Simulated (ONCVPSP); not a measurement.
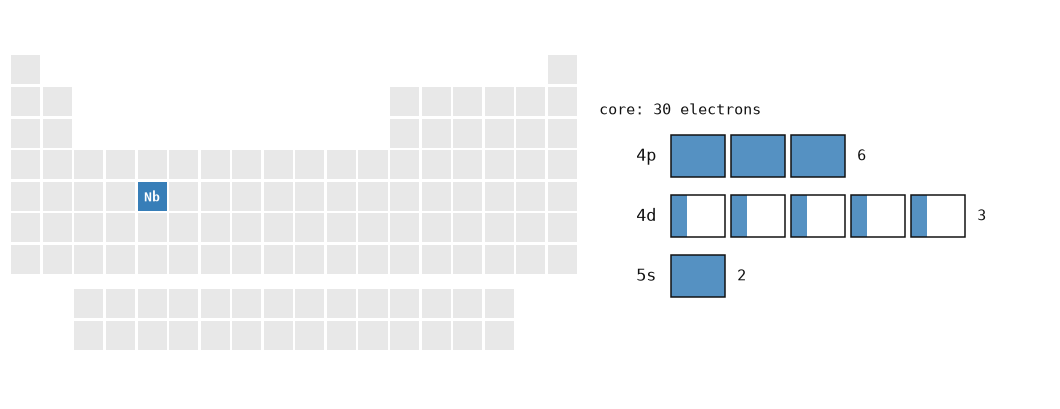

Figure 1. Left, the place of niobium in the periodic table; right, the valence shells of the reference configuration: a box for each of the 2l + 1 orbitals, shaded by the share of the shell that is filled, with the electron count at the right.

Pseudopotential generation, with input and output: Nb

Niobium (Nb, Z = 41), core [Ar] 3d10 4s2, reference valence 4p6 4d3 5s2, valence charge 11. Computed at this level: ONCV potential, PBE, scalar-relativistic, made with ONCVPSP 4.0.1.

Input file:
```
# ATOM AND REFERENCE CONFIGURATION
# atsym  z   nc   nv     iexc    psfile
  Nb 41.00    7    3        4      upf
#
#   n    l    f
    1    0    2.00
    2    0    2.00
    2    1    6.00
    3    0    2.00
    3    1    6.00
    3    2   10.00
    4    0    2.00
    4    1    6.00
    4    2    3.00
    5    0    2.00
#
# PSEUDOPOTENTIAL AND OPTIMIZATION
# lmax
    2
#
#   l,   rc,      ep,       ncon, nbas, qcut
    0    3.30    0.00    3    6    1.80
    1    1.35    0.00    4    8    5.10
    2    2.70    0.00    4    8    6.90
#
# LOCAL POTENTIAL
# lloc, lpopt,  rc(5),   dvloc0
    4    5    0.90   -1.00
#
# VANDERBILT-KLEINMAN-BYLANDER PROJECTORs
# l, nproj, debl
    0    2    3.60
    1    2    2.40
    2    2    2.40
#
# MODEL CORE CHARGE
# icmod, fcfact, rcfact
    3    4.25    1.75
#
# LOG DERIVATIVE ANALYSIS
# epsh1, epsh2, depsh
   -3.00    5.00    0.02
#
# OUTPUT GRID
# rlmax, drl
    6.00    0.01
#
# TEST CONFIGURATIONS
# ncnf
    4
# nvcnf
#   n    l    f
    3
    4    1    6.00
    4    2    4.00
    5    0    1.00
#
    3
    4    1    6.00
    4    2    4.00
    5    0    0.00
#
    3
    4    1    6.00
    4    2    3.00
    5    0    0.00
#
    3
    4    1    6.00
    4    2    3.00
    5    0    1.00
#
```

Hardware: 1 CPU thread, shared host.

Launched with:
```bash
oncvpsp.x < Nb.dat > Nb.out
```

Log (extracts):
```
ONCVPSP  (Optimized Norm-Conservinng Vanderbilt PSeudopotential)
scalar-relativistic version 4.0.1

#   n    l    f        energy (Ha)
    1    0    2.00    -6.9129338E+02
    2    0    2.00    -9.6779421E+01
    2    1    6.00    -8.6424051E+01
    3    0    2.00    -1.6227182E+01
    3    1    6.00    -1.2842188E+01
    3    2   10.00    -7.3101050E+00
    4    0    2.00    -2.2354631E+00
    4    1    6.00    -1.3529718E+00
    4    2    3.00    -1.7034101E-01
    5    0    2.00    -1.7212497E-01

Reference configufation results
  iterations    24
  all-electron total energy (Ha)   -3.81963106D+03

Begin loop to  construct optimized pseudo wave functions
and semi-local pseudopoentials for all angular momenta

   Wellstate for l =  0  n =  9
     eigenvalue =   3.4279
     asymptotic potential =   3.9279
     half-point radius =  5.7216

Calculating optimized projector #   1

 for l=   0

    Fraction of norm inside rc  0.473491
    Optimizing pswf for qcut=   1.80 a_B^-1,  ecut=   1.62 Ha
    Residual kinetic energy error=  2.24D-03 Ha

    Energy error per electron        Cutoff
         Ha          eV             Ha
         0.01000     0.27211        0.89
         0.00100     0.02721        2.81
         0.00010     0.00272        8.42
         0.00001     0.00027       16.43

Calculating optimized projector #   2

 for l=   0

    Fraction of norm inside rc  0.157124
    Optimizing pswf for qcut=   1.80 a_B^-1,  ecut=   1.62 Ha
    Residual kinetic energy error=  6.82D-01 Ha

    Energy error per electron        Cutoff
         Ha          eV             Ha
         0.01000     0.27211       15.72
         0.00100     0.02721       31.75
         0.00010     0.00272       71.59

   Wellstate for l =  1  n =  6
     eigenvalue =   1.0470
     asymptotic potential =   1.5470
     half-point radius =  4.5665

Calculating optimized projector #   1

 for l=   1

    Fraction of norm inside rc  0.597822
    Optimizing pswf for qcut=   5.11 a_B^-1,  ecut=  13.04 Ha
    Residual kinetic energy error=  6.42D-03 Ha

    Energy error per electron        Cutoff
         Ha          eV             Ha
         0.01000     0.27211        8.84
         0.00100     0.02721       82.02
         0.00010     0.00272      111.28
         0.00001     0.00027      145.42

Calculating optimized projector #   2

 for l=   1

    Fraction of norm inside rc  0.054184
    Optimizing pswf for qcut=   5.11 a_B^-1,  ecut=  13.04 Ha
    Residual kinetic energy error=  1.78D-03 Ha

    Energy error per electron        Cutoff
         Ha          eV             Ha
         0.01000     0.27211        7.53
         0.00100     0.02721       17.23
         0.00010     0.00272       55.80
         0.00001     0.00027      132.68

   Wellstate for l =  2  n =  7
     eigenvalue =   2.2297
     asymptotic potential =   2.7297
     half-point radius =  5.1609

Calculating optimized projector #   1

 for l=   2

    Fraction of norm inside rc  0.793349
    Optimizing pswf for qcut=   6.90 a_B^-1,  ecut=  23.78 Ha
    Residual kinetic energy error=  2.08D-09 Ha

    Energy error per electron        Cutoff
         Ha          eV             Ha
         0.01000     0.27211       10.31
         0.00100     0.02721       13.44
         0.00010     0.00272       16.00
         0.00001     0.00027       18.22

Calculating optimized projector #   2

 for l=   2

    Fraction of norm inside rc  0.200793
    Optimizing pswf for qcut=   6.90 a_B^-1,  ecut=  23.78 Ha
    Residual kinetic energy error=  7.93D-08 Ha

    Energy error per electron        Cutoff
         Ha          eV             Ha
         0.01000     0.27211       12.16
         0.00100     0.02721       15.49
         0.00010     0.00272       18.23
         0.00001     0.00027       20.34

Construct Vanderbilt / Kleinmman-Bylander projectors

B matrix Hermiticity error, ll=   0
   1   2   -6.4635E-05

  Orthonormal projector coefficients  1.5774E+01  9.6565E-01

B matrix Hermiticity error, ll=   1
   1   2   -2.2896E-04

  Orthonormal projector coefficients  1.2503E+01  2.9133E+00

B matrix Hermiticity error, ll=   2
   1   2    1.0567E-04

  Orthonormal projector coefficients  5.4419E+00 -9.0656E-01

Model core correction analysis
  based on d2Exc/dn_idn_j

d2excae - all-electron derivatives

   -2.903590D-02   -1.748085D-02   -2.589110D-03
   -1.748092D-02   -1.914112D-02   -1.121784D-02
   -2.588625D-03   -1.121526D-02   -2.551110D-02

d2excps - pseudofunction derivatives with no core correction

   -3.722173D-02   -2.027043D-02   -3.412655D-03
   -2.027073D-02   -2.133556D-02   -1.199792D-02
   -3.412299D-03   -1.199523D-02   -2.483997D-02

rms 2nd derivative error    3.169511E-03

rmatch, rhocmatch    0.8904    6.3565

Teter function model core charge with specified parameters

d2excps - pseudofunction derivatives with core correction

   -2.438891D-02   -1.571206D-02   -2.965321D-03
   -1.571200D-02   -1.889706D-02   -1.163491D-02
   -2.964945D-03   -1.163204D-02   -2.470113D-02

rms 2nd derivative error    1.801192E-03

Pseudoatom total energy  -38.290179

Diagnostic tests using Vanderbilt-Kleinman-Bylander pseudopotentials
  1 or more projectors used as specified by nproj input data

   l    rcore       rmatch      e in        delta e   norm test  slope test

   0   3.3003791   3.4005858  -0.1721250   0.0000212   1.0000247   1.0004416
run_diag: lschvkbbe ERROR   2   3   0  60  3.42787503E+00  3.03508753E+00
   0   3.3003791   3.4005858   3.4278750  -0.3927875   0.8731935   0.9772469

   1   1.3535201   1.3946159  -1.3529718  -0.0000162   1.0001094   1.0001396
   1   1.3535201   1.3946159   1.0470282   0.0000005   1.0003712   1.0003712

   2   2.7091339   2.7913891  -0.1703410  -0.0000005   1.0000295   1.0000329
   2   2.7091339   2.7913891   2.2296590   0.0000069   1.0000689   1.0000689

 Testing for bound ghosts
   n   l    E NL Schr. Eq   E Basis Diag.   E Cutoff

       0                       -5.092647     11.51  WARNING - GHOST(-)
   1   0       -0.172104       -0.171610     11.51

   2   1       -1.352988       -1.352151    164.89

   3   2       -0.170341       -0.170051     46.99

 Testing for highly-localized positive-energy ghosts
       l    <radius>/rc     E Basis Diag.   E Cutoff

       0        0.565644        3.280563     11.51  WARNING - GHOST(+)

       1        0.983848       10.450594    164.89  WARNING - GHOST(+)

Test configuration 0

   n   l     f        eae           eps        diff
   1   0  2.0000 -691.29337772
   2   0  2.0000  -96.77942121
   2   1  6.0000  -86.42405077
   3   0  2.0000  -16.22718200
   3   1  6.0000  -12.84218814
   3   2 10.0000   -7.31010498
   4   0  2.0000   -2.23546311
   4   1  6.0000   -1.35297184   -1.35298800   -1.62D-05
   4   2  3.0000   -0.17034101   -0.17034148   -4.71D-07
   5   0  2.0000   -0.17212497   -0.17210378    2.12D-05

    Total energies and differences
      AE_ref= -3.81963106D+03  AE_tst= -3.81963106D+03  dif=  0.00D+00
      PS_ref= -3.82901785D+01  PS_tst= -3.82901785D+01  dif=  7.11D-15
      PSP excitation error= -7.11D-15

Test configuration 1

   n   l     f        eae           eps        diff
   1   0  2.0000 -691.20290143
   2   0  2.0000  -96.68177154
   2   1  6.0000  -86.32691751
   3   0  2.0000  -16.13122659
   3   1  6.0000  -12.74619995
   3   2 10.0000   -7.21355889
   4   0  2.0000   -2.14593718
   4   1  6.0000   -1.26862757   -1.26745382    1.17D-03
   4   2  4.0000   -0.11173118   -0.11193272   -2.02D-04
   5   0  1.0000   -0.14633998   -0.14596280    3.77D-04

    Total energies and differences
      AE_ref= -3.81963106D+03  AE_tst= -3.81961209D+03  dif=  1.90D-02
      PS_ref= -3.82901785D+01  PS_tst= -3.82713905D+01  dif=  1.88D-02
      PSP excitation error=  1.87D-04

Test configuration 2

   n   l     f        eae           eps        diff
   1   0  2.0000 -691.43928562
   2   0  2.0000  -96.91438472
   2   1  6.0000  -86.55977926
   3   0  2.0000  -16.36471742
   3   1  6.0000  -12.97966768
   3   2 10.0000   -7.44673710
   4   0  2.0000   -2.38164956
   4   1  6.0000   -1.50567377   -1.50511418    5.60D-04
   4   2  4.0000   -0.34208150   -0.34356258   -1.48D-03

    Total energies and differences
      AE_ref= -3.81963106D+03  AE_tst= -3.81936817D+03  dif=  2.63D-01
      PS_ref= -3.82901785D+01  PS_tst= -3.80273577D+01  dif=  2.63D-01
      PSP excitation error=  7.62D-05

Test configuration 3

   n   l     f        eae           eps        diff
   1   0  2.0000 -691.85416461
   2   0  2.0000  -97.33380226
   2   1  6.0000  -86.97885088
   3   0  2.0000  -16.78199945
   3   1  6.0000  -13.39694346
   3   2 10.0000   -7.86443472
   4   0  2.0000   -2.78903468
   4   1  6.0000   -1.90630911   -1.90694062   -6.32D-04
   4   2  3.0000   -0.70189529   -0.70409206   -2.20D-03

    Total energies and differences
      AE_ref= -3.81963106D+03  AE_tst= -3.81885220D+03  dif=  7.79D-01
      PS_ref= -3.82901785D+01  PS_tst= -3.75095323D+01  dif=  7.81D-01
      PSP excitation error= -1.78D-03

Test configuration 4

   n   l     f        eae           eps        diff
   1   0  2.0000 -691.55185594
   2   0  2.0000  -97.03515258
   2   1  6.0000  -86.67996307
   3   0  2.0000  -16.48328084
   3   1  6.0000  -13.09826449
   3   2 10.0000   -7.56598737
   4   0  2.0000   -2.49192931
   4   1  6.0000   -1.60982637   -1.61056342   -7.37D-04
   4   2  3.0000   -0.41900461   -0.42006646   -1.06D-03
   5   0  1.0000   -0.38585554   -0.38655793   -7.02D-04

    Total energies and differences
      AE_ref= -3.81963106D+03  AE_tst= -3.81935419D+03  dif=  2.77D-01
      PS_ref= -3.82901785D+01  PS_tst= -3.80129761D+01  dif=  2.77D-01
      PSP excitation error= -3.26D-04
```

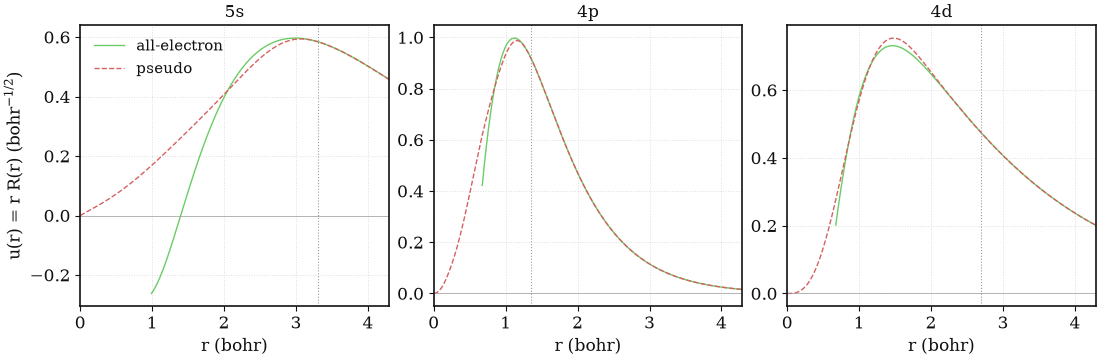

Figure 2. Partial waves u(r) = r R(r), all-electron (solid) and pseudo (dashed). Dotted lines mark the matching radii. The innermost oscillations of some all-electron curves aren't drawn. Pseudo-waves: 5s has no node; 4p has no node; 4d has no node.

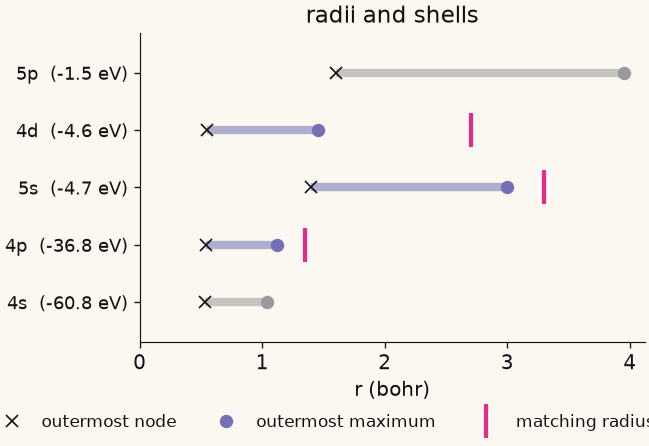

Figure 3. Outer shells of the all-electron reference atom: each bar runs from the outermost node (or the nucleus) to the outermost maximum of u(r); the tick is the radius chosen for the pseudo-wave. Shells without a tick have no pseudo-wave of their own. Levels, nodes and maxima are from ld1.x, scalar-relativistic.

- Radii against the shells: 4p: 1.35 bohr, outside the maximum; 5s: 3.30 bohr, outside the maximum; 4d: 2.70 bohr, outside the maximum.

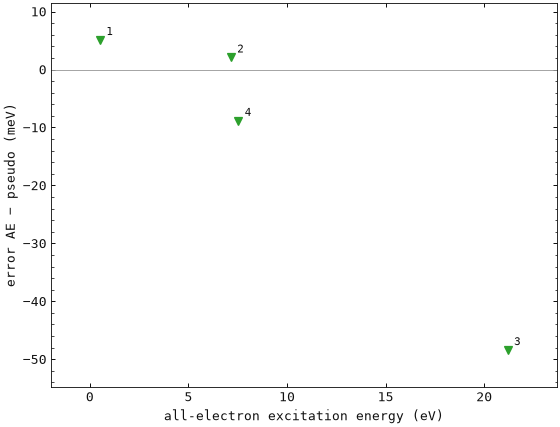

Figure 4. Errors, all-electron minus pseudo, of the energies of valence configurations relative to the unpolarised reference 4p6 4d3 5s2. Points: 1 = 4p6 4d4 5s1; 2 = 4p6 4d4 5s0; 3 = 4p6 4d3 5s0; 4 = 4p6 4d3 5s1.

- Worst configuration: 4p6 4d3 5s0 (charge +2): the error is -48 meV on an all-electron energy of +21.19 eV relative to the reference, or 0.23 %.
- Configurations within 10 meV and within 50 meV: 3 and 4 of 4.
- Errors in meV: 4p6 4d4 5s1: +5.1; 4p6 4d4 5s0: +2.1; 4p6 4d3 5s0: -48; 4p6 4d3 5s1: -8.9. The potential isn't sound: its ghost test gives GHOST(-) flagged for s at -138.6 eV; GHOST(+) flagged for s at 89.3 eV, p at 284.4 eV.

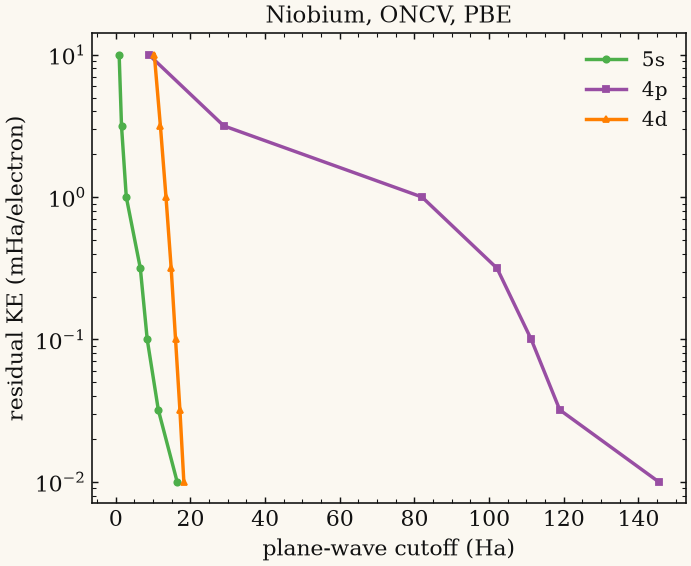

Figure 5. Residual kinetic energy of the pseudo-waves (the first of each channel, and further valence shells) beyond the plane-wave cutoff, as the generator prints it.

- Hardest wave at 1 mHa per electron: 4p, with rc = 1.35 bohr and qcut = 5.1 1/bohr. The optimisation minimises, but can't always remove, the kinetic energy above qcut²/2 = 13.0 Ha, and a larger rc would as a rule soften the wave at some cost in transferability.
- Cutoffs for the occupied states: 82 Ha for 1 mHa and 111 Ha for 0.1 mHa per electron. The first is set by 4p.
- Cutoffs for 1 mHa per electron: 4p: 82 Ha; 4d: 13 Ha; 5s: 2.8 Ha.

Key numbers:

- outcome: generated, with a ghost state
- cutoffs needed: 82 Ha and 111 Ha (the cutoffs at which the residual kinetic energy of the hardest occupied pseudo-wave falls to 1 and 0.1 mHa per electron)
- ghost test: GHOST(-) flagged for s at -138.6 eV; GHOST(+) flagged for s at 89.3 eV, p at 284.4 eV
- largest excitation error: -48 meV (all-electron minus pseudo) for 4p6 4d3 5s0, out of 4 test configurations
- rms error of d²Exc/dni dnj: 3.17 mHa without and 1.80 mHa with the model core
- range over which the phases arctan(r R′/R) at the test radius agree within 0.05 rad (a looser test near the poles than one of phase shifts): s: between about -2.2 and 0.6 Ha; p: over the whole range computed; d: up to about 4.2 Ha; f: not judged, local potential alone
- wall time: 5.2 s

Remarks:

The potential has a bound ghost state, so it can't be used as it stands.
